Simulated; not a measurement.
# What YI3 (model cell, started as ReO3 type) distorts into, part 2 of 2

Aim: this structure of YI3 (model cell, started as ReO3 type) is to be tested for unstable modes, and one is followed downhill.

DFT LDA, scalar-relativistic, plane waves, PAW; PAW set soft_1.

So far, highest frequency on the path or at a solved wavevector (cm⁻¹): step 2 (phonons on a q mesh) 211. Also lowest frequency on the path (cm⁻¹): step 2 -23.5.

The structure was built from a prototype and need not be the compound's stable phase.

### Step 6. Relaxation from the frozen mode

Starting from the lowest point found, all atoms and the cell are let go, so that strain and other modes of the same symmetry can join in.

Input file input.yaml:

```yaml
crystal:
  lattice:
    - [5.8781450796, 5.8781450796, 0.0]
    - [5.8781450796, 0.0, 5.8781450796]
    - [5.8781450796, 0.0, -5.8781450796]
  atoms:
    - { symbol: "Y", position: [0.0, 0.0, 0.0] }
    - { symbol: "Y", position: [0.0, 0.5, 0.5] }
    - { symbol: I, position: [0.0, 0.2139117389, 0.2860882611] }
    - { symbol: I, position: [0.0, 0.7860882611, 0.7139117389] }
    - { symbol: I, position: [0.5, 0.2139117389, 0.2860882611] }
    - { symbol: I, position: [0.5, 0.7860882611, 0.7139117389] }
    - { symbol: I, position: [-0.0721765222, 0.3221765222, 0.8221765222] }
    - { symbol: I, position: [0.0721765222, 0.6778234778, 0.1778234778] }
kpoints:
  mp_grid: { grid: [6, 6, 6] }
hamiltonian:
  xc: lda
  pseudopotentials: { kind: paw, paw: { folder: soft_1 }, xc_functional: pbe }
scf:
  occupations: { method: fixed }
output:
  forces: true
  stress: true
  eigenvalues: true
relax:
  adjacent_minimum: "off"
  f_tol: 0.002
  max_steps: 120
  cell: { stress_tol: 0.03 }
```

On the command line:

```sh
$ dft run input.yaml --threads 4 --pin off --max-ram 10240MiB --backend cpu --events-out ev --progress --plain --runs-dir out
```

Numbers of over 12 decimals in the logs are rounded to 6 here.

The program printed:

```text
[...]
Crystal: 8 atoms, lattice volume = 406.210 Å³
Basis set: ecut = 420 eV, 7823 PW (Γ)
Bands: 75, of which v1, the nominal top of the filled ones, is band 62 counted from 1 (61 counted from 0)
Symmetry: 8 space group operations
[...]
k-points: 46 of 216
[...]
SCF iter   1: F=—  HF=-51640.180322 eV  |F-HF|=—  |Δ(HF+E_count)|=         —  Δρ=3.58e-2  dr2=1.68e1  ethr=3.10e-3  ⟨swp⟩=5.0  Hψ=10882  notcnv=0  defer=406
[...]
SCF iter   9: F=-51636.718966 eV  HF=-51636.718966 eV  |F-HF|=1.44e-7  |Δ(HF+E_count)|=   1.55e-6  Δρ=2.82e-6  dr2=8.23e-8  ethr=8.06e-11  ⟨swp⟩=17.6  Hψ=19745  notcnv=0
SCF 1 converged in 9 iterations: F = -51636.718966 eV  dr2 = 8.23e-8
[...]
relax step   1: F+E_penalty+E_count = -51636.71896649 eV  Δ(F+E_penalty+E_count) = +0.000e0 eV  max|allowed force component| = 5.319e-2 eV/Å  Δτ_max = 0.0000 Å  P = -1.007 GPa  Ω = 406.210 Å³  (9 SCF iters, dr2 threshold 1.00e-7 eV, accepted)
Crystal: 8 atoms, lattice volume = 384.314 Å³
Basis set: ecut = 420 eV, 7543 PW (Γ)
[...]
iter 1 solved again at ethr=9.41e-5 eV; its pass at ethr=3.10e-3 eV (dr2=1.17e-1 eV) is discarded
[...]
SCF iter   6: F=-51636.859824 eV  HF=-51636.859822 eV  |F-HF|=1.67e-6  |Δ(HF+E_count)|=   1.01e-5  Δρ=8.95e-6  dr2=7.77e-7  ethr=6.45e-10  ⟨swp⟩=15.4  Hψ=22223  notcnv=0
SCF 2 converged in 6 iterations: F = -51636.859824 eV  dr2 = 7.77e-7
[...]
relax step   2: F+E_penalty+E_count = -51636.85982380 eV  Δ(F+E_penalty+E_count) = -1.409e-1 eV  max|allowed force component| = 1.150e-1 eV/Å  Δτ_max = 0.1180 Å  P = -0.083 GPa  Ω = 384.314 Å³  energy of the carried Pulay correction = +2.241e-3 eV  (6 SCF iters, dr2 threshold 8.00e-7 eV, accepted)
Crystal: 8 atoms, lattice volume = 373.070 Å³
Basis set: ecut = 420 eV, 7335 PW (Γ)
[...]
SCF iter   6: F=-51636.998961 eV  HF=-51636.998961 eV  |F-HF|=4.89e-7  |Δ(HF+E_count)|=   2.68e-6  Δρ=8.02e-6  dr2=5.09e-7  ethr=6.45e-10  ⟨swp⟩=14.9  Hψ=22342  notcnv=0
SCF 3 converged in 6 iterations: F = -51636.998961 eV  dr2 = 5.09e-7
relax step   3: F+E_penalty+E_count = -51636.99896138 eV  Δ(F+E_penalty+E_count) = -1.391e-1 eV  max|allowed force component| = 1.093e-1 eV/Å  Δτ_max = 0.1952 Å  P = -0.230 GPa  Ω = 373.070 Å³  energy of the carried Pulay correction = +3.477e-3 eV  (6 SCF iters, dr2 threshold 8.00e-7 eV, accepted)
[...]
relax step   4: F+E_penalty+E_count = -51637.12219063 eV  Δ(F+E_penalty+E_count) = -1.232e-1 eV  max|allowed force component| = 7.911e-2 eV/Å  Δτ_max = 0.1953 Å  P = -0.252 GPa  Ω = 358.510 Å³  energy of the carried Pulay correction = +5.172e-3 eV  (7 SCF iters, dr2 threshold 7.47e-7 eV, accepted)
[...]
relax step   5: F+E_penalty+E_count = -51637.16380924 eV  Δ(F+E_penalty+E_count) = -4.162e-2 eV  max|allowed force component| = 2.754e-2 eV/Å  Δτ_max = 0.1957 Å  P = -0.123 GPa  Ω = 346.628 Å³  energy of the carried Pulay correction = +6.643e-3 eV  (6 SCF iters, dr2 threshold 6.93e-7 eV, accepted)
[...]
relax step   6: F+E_penalty+E_count = -51637.17601757 eV  Δ(F+E_penalty+E_count) = -1.221e-2 eV  max|allowed force component| = 2.666e-2 eV/Å  Δτ_max = 0.0225 Å  P = +0.076 GPa  Ω = 343.223 Å³  energy of the carried Pulay correction = +7.080e-3 eV  (5 SCF iters, dr2 threshold 6.27e-7 eV, accepted)
[...]
relax step   7: F+E_penalty+E_count = -51637.17835323 eV  Δ(F+E_penalty+E_count) = -2.336e-3 eV  max|allowed force component| = 5.478e-3 eV/Å  Δτ_max = 0.0214 Å  P = -0.028 GPa  Ω = 343.954 Å³  energy of the carried Pulay correction = +6.985e-3 eV  (6 SCF iters, dr2 threshold 5.69e-8 eV, accepted)
[...]
relax step   8: F+E_penalty+E_count = -51637.17854800 eV  Δ(F+E_penalty+E_count) = -1.948e-4 eV  max|allowed force component| = 3.982e-4 eV/Å  Δτ_max = 0.0049 Å  P = -0.002 GPa  Ω = 343.358 Å³  energy of the carried Pulay correction = +7.063e-3 eV  (6 SCF iters, dr2 threshold 4.70e-9 eV, accepted)
[...]
SCF iter   6: F=-51637.172535 eV  HF=-51637.172535 eV  |F-HF|=0.00e0  |Δ(HF+E_count)|=  7.28e-12  Δρ=2.11e-8  dr2=1.80e-12  ethr=1.00e-12  ⟨swp⟩=18.4  Hψ=22134  notcnv=0
SCF 9 converged in 6 iterations: F = -51637.172535 eV  dr2 = 1.80e-12
relax step   9: F+E_penalty+E_count = -51637.17253513 eV  Δ(F+E_penalty+E_count) = +6.013e-3 eV  max|allowed force component| = 4.110e-4 eV/Å  Δτ_max = 0.0000 Å  P = -0.009 GPa  Ω = 343.358 Å³  stress off target by 1.13e-2 GPa  SCF on the basis re-selected at this cell (its energy is not comparable with the rows above)  (6 SCF iters)
basis re-selected at this cell: Δ(F+E_penalty+E_count) = +6.013e-3 eV, ΔP = -0.007 GPa vs the last step (what re-selecting the basis moved, of the pressure what is left beyond the Pulay correction that the steps carried, after the strain that the cell walked since its last selection, with what the two solves' SCF thresholds leave and, on support functions, any second-order correction that the steps lacked; it is no measure of the basis error at this ecutwfc). The dense FFT grid was sized anew with the basis: this SCF ran on 60×54×54 points, the steps before it on 60×60×60, so part of this shift can come from that change (see relax.cell in the input reference). [rest of the remark cut]
SCF converged after 6 iterations
Free energy (F): -51637.172535 eV
[...]
Internal energy: -51637.172535 eV  (E = F + TS)
E sigma→0 (E₀):  -51637.172535 eV
Fermi energy:    4.313376 eV
[...]
--- Forces (eV/Å), atoms counted from 1 ---
  atom   1  Y      0.00000000     0.00000000    -0.00000000
  atom   2  Y      0.00000000     0.00000000     0.00000000
  atom   3  I      0.00000000    -0.00000000    -0.00013425
  atom   4  I      0.00000000     0.00000000     0.00013425
  atom   5  I      0.00000000     0.00000000    -0.00013425
  atom   6  I      0.00000000    -0.00000000     0.00013425
  atom   7  I      0.00041101    -0.00041101    -0.00000000
  atom   8  I     -0.00041101     0.00041101     0.00000000
  max |Σ_I F_I| component: 1.73e-18 eV/Å
--- Stress (GPa, compression-positive) ---
       -0.008845       0.002425      -0.000000
        0.002425      -0.008845       0.000000
       -0.000000       0.000000      -0.010006
  P = ⅓ Tr σ = -0.0092 GPa (-0.092 kbar)
--- Band table (eV; the first three rows and the last of 46) ---
  k-point 0: bands = [... 58 lower, 3.8402, 4.0935, 4.2156, 4.2875, 6.4292, 6.6908, 6.8650, 7.1630, ... 9 higher]
  k-point 1: bands = [... 58 lower, 3.8251, 4.0013, 4.1069, 4.2702, 6.5433, 6.8152, 6.9465, 7.2986, ... 9 higher]
  k-point 2: bands = [... 58 lower, 3.7791, 3.8988, 3.9759, 4.2066, 6.8346, 7.0620, 7.1536, 7.5242, ... 9 higher]
  k-point 45: bands = [... 58 lower, 3.4297, 3.6399, 3.7804, 3.9668, 6.8224, 7.0383, 7.2670, 7.3580, ... 9 higher]
--- Relaxed structure (8 steps of the walk, 8 accepted, 1 SCFs on fresh bases) ---
  F+E_penalty+E_count = -51637.17253513 eV   max|allowed force component| = 4.110e-4 eV/Å   (the final SCF, on the basis selected at the relaxed cell)
  cell:  # Å, volume = 343.3576 Å³
    - [5.867692, 5.867692, 0.0]
    - [5.610316, 0.257377, 5.465841]
    - [5.610316, 0.257377, -5.465841]
  atoms:
    - { symbol: Y, position: [-5.90228193583426e-19, 1.4870983783644774e-19, -1.4640425895526556e-19] }
    - { symbol: Y, position: [0.0, 0.5, 0.5] }
    - { symbol: I, position: [0.0, 0.170638, 0.329362] }
    - { symbol: I, position: [0.0, 0.829362, 0.670638] }
    - { symbol: I, position: [0.5, 0.170638, 0.329362] }
    - { symbol: I, position: [0.5, 0.829362, 0.670638] }
    - { symbol: I, position: [-0.160127, 0.410127, 0.910127] }
    - { symbol: I, position: [0.160127, 0.589873, 0.089873] }
```

The job ended after 3.3 min (4 threads of Arm Neoverse V2, shared host; peak memory 1.5 GiB).

The steps of the relaxation:

```csv
step,energy less that of the first step (eV),largest force component (eV/Å),pressure (GPa),volume (Å³)
1,0.0000,0.0532,-1.01,406.21
2,-0.1409,0.1150,-0.08,384.31
3,-0.2800,0.1093,-0.23,373.07
4,-0.4032,0.0791,-0.25,358.51
5,-0.4448,0.0275,-0.12,346.63
6,-0.4571,0.0267,0.08,343.22
7,-0.4594,0.0055,-0.03,343.95
8,-0.4596,0.0004,0.00,343.36
9*,-0.4536,0.0004,-0.01,343.36
```

Relaxation steps marked * repeat the geometry before them on a plane-wave basis chosen anew for their cell, so energy and pressure can jump there.

Forces are held to the 8 operations that the run works with; a distortion that breaks them can't arise in this run.

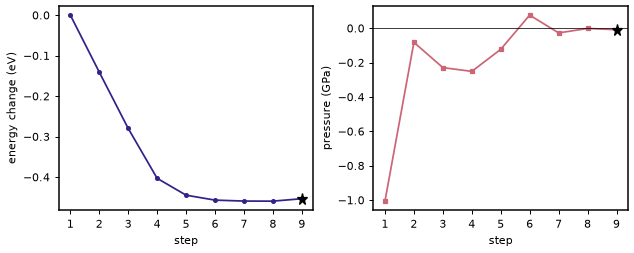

Energy and pressure along the relaxation. Stars mark steps on a basis chosen anew.

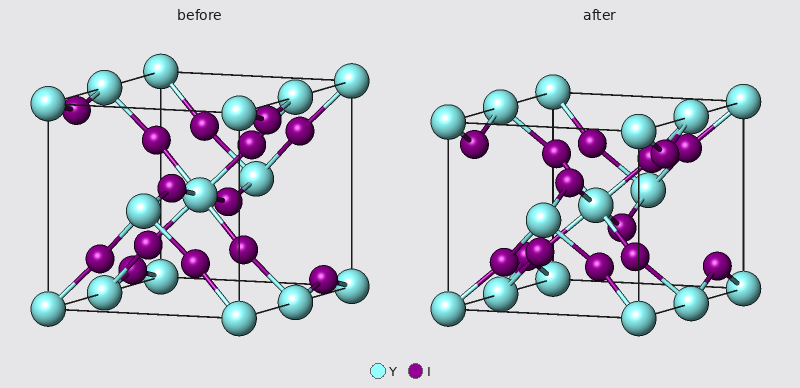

Before and after, at one scale.

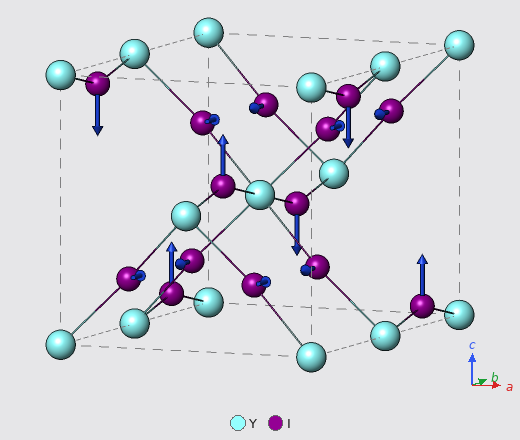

Displacements in the relaxation, exaggerated, measured against the changing cell; the longest in the cell stands for 0.67 Å. Some periodic images of atoms are drawn too.

```csv
"conventional cell, symmetrised",before,after,change
a (Å),8.313,8.298,-0.2 %
b (Å),11.756,10.932,-7.0 %
c (Å),8.313,7.570,-8.9 %
volume (Å³/atom),50.78,42.92,-15.5 %
```

The atoms that moved most (Å, as changes of fractional coordinates times the final cell):

```
atom      dx      dy      dz  length
  I8  -0.471   0.471   0.000   0.666
  I7   0.471  -0.471   0.000   0.666
  I5   0.000   0.000  -0.473   0.473
  I6   0.000   0.000   0.473   0.473
  I3   0.000   0.000  -0.473   0.473
  I4   0.000   0.000   0.473   0.473
```

This step gave:

| Item | Value |
| --- | --- |
| pressure | -0.009232 GPa |
| gap on the k-mesh | 2.116 eV |
| volume per atom | 42.92 Å³ |

The distorted start has space group Imma; the relaxation ends in Imma.

### Step 7. The new phase in its own primitive cell

The relaxed structure is symmetrised, reduced to its primitive cell and relaxed tightly, as its phonons need.

input.yaml, the sections that differ from step 6:

```yaml
crystal:
  lattice:
    - [-4.1490850712, 5.4658412244, 3.7850993236]
    - [4.1490850712, -5.4658412244, 3.7850993236]
    - [4.1490850712, 5.4658412244, -3.7850993236]
  atoms:
    - { symbol: "Y", position: [0.0, 0.0, 0.0] }
    - { symbol: "Y", position: [0.5, 0.0, 0.5] }
    - { symbol: I, position: [0.3293620981, 0.0, 0.8293620981] }
    - { symbol: I, position: [0.6706379019, 0.0, 0.1706379019] }
    - { symbol: I, position: [0.3293620981, 0.5, 0.3293620981] }
    - { symbol: I, position: [0.6706379019, 0.5, 0.6706379019] }
    - { symbol: I, position: [0.9101268466, 0.1601268466, 0.75] }
    - { symbol: I, position: [0.0898731534, 0.8398731534, 0.25] }
relax:
  adjacent_minimum: "off"
  f_tol: 0.001
  max_steps: 60
  cell: { stress_tol: 0.01 }
# kpoints, hamiltonian, scf, output: as in step 6
```

The program printed:

```text
[...]
Crystal: 8 atoms, lattice volume = 343.358 Å³
Basis set: ecut = 420 eV, 6707 PW (Γ)
Bands: 75, of which v1, the nominal top of the filled ones, is band 62 counted from 1 (61 counted from 0)
Symmetry: 8 space group operations
[...]
k-points: 46 of 216
[...]
- [4.148927, 5.464673, -3.784079]
  atoms:
    - { symbol: Y, position: [0, 0, 0] }
    - { symbol: Y, position: [0.5, 0, 0.5] }
    - { symbol: I, position: [0.329402, 2.7755575615628914e-17, 0.829402] }
    - { symbol: I, position: [0.670598, 0.0, 0.170598] }
    - { symbol: I, position: [0.329402, 0.5, 0.329402] }
    - { symbol: I, position: [0.670598, 0.5, 0.670598] }
    - { symbol: I, position: [0.910312, 0.160312, 0.750000] }
    - { symbol: I, position: [0.089688, 0.839688, 0.25] }
[key lines of the parts left out:]
SCF converged after 7 iterations
Free energy (F): -51637.172548 eV
Fermi energy:    4.319308 eV
P = ⅓ Tr σ = 0.0003 GPa (0.003 kbar)
```

Elapsed: 62 s, on 4 threads; peak memory 1.3 GiB.

Little changed from the start: no atom moved by 0.005 Å and no cell edge by 0.1 %.

Numbers from this step:

```
pressure           : 2.97e-4 GPa
gap on the k-mesh  : 2.115 eV
volume per atom    : 42.90 Å³
direct gap on mesh : 2.140 eV
```

The largest force component left is 0.55 meV/Å and the pressure is 0.000 GPa, within the tolerances set. The cell now holds 42.90 Å³/atom.

### Step 8. The phases reached

The phases reached along the modes that were followed are set side by side.

Energies are those of the first relaxation, on the mesh of the frozen mode; space group, volume and gap are those of the last relaxation. Phases, by row:

```csv
mode frozen in,space group,energy from parent (meV/atom),volume (Å³/atom),gap on mesh (eV),lowest zone-centre optical mode (cm⁻¹),largest shift (Å)
parent,Pm-3m,0,50.78,1.926,–,–
"q = (0, -0.5, -0.5), 24i cm⁻¹",P4/mbm,-42.32,46.46,1.981,–,0.906
"q = (-0.5, -0.5, -0.5), 23i cm⁻¹",I4/mcm,-42.2,46.46,2.14,–,0.906
"q = (-0.5, -0.5, -0.5), 23i cm⁻¹",R-3c,-124,37.99,2.177,–,1.284
"q = (-0.5, -0.5, -0.5), 23i cm⁻¹",Imma,-71.5,42.9,2.115,–,1.212
```

### Step 9. What came out

| Item | Value |
| --- | --- |
| unstable mode of the parent | q = (-0.5, -0.5, -0.5), 23i cm⁻¹ |
| depth at the lowest point sampled | 14.8 meV/atom |
| largest atomic shift at that point | 0.6 Å |
| space group reached (within 0.01 Å) | Imma |
| energy gained over the parent (first relaxation, on the mesh of the frozen mode) | 71.5 meV/atom |
| volume per atom, phase reached | 42.9 Å³ |
| gap on the k-mesh, phase reached | 2.12 eV |

Along this mode the structure falls into Imma, 71.5 meV/atom below the parent. At the parent's cell the well is 14.81 meV/atom deep on the steps tried, with its lowest point at a shift of 0.6 Å. That is the last step tried, so the steps alone don't bracket the bottom of the well. Relaxing atoms and cell changes the gain by +56.70 meV/atom against the lowest step (energies at zero smearing). Most of the total comes from this relaxation. The modes of the phase reached were not computed on this path. Of the 4 patterns followed to their end from this parent, this one ends 52.5 meV/atom above the lowest, R-3c. Each path keeps the symmetry of its pattern, so a lower phase may lie along a pattern not tried. Spin-orbit coupling is left out, which can matter for the heavy elements here. The PAW files were made for PBE and serve the other functionals too. The starting cell was built on a prototype and not taken from a measurement, so the phase need not exist.

[Logs are printed without paths, hosts, clocks, repeated set-up lines and the standing remarks that a program may print on its own settings, such as how far it seeks lower states.]

[Hosts, paths, dates, database ids (printed as entryN), source tags and the programs' standing remarks are cut or masked in the printed files.]
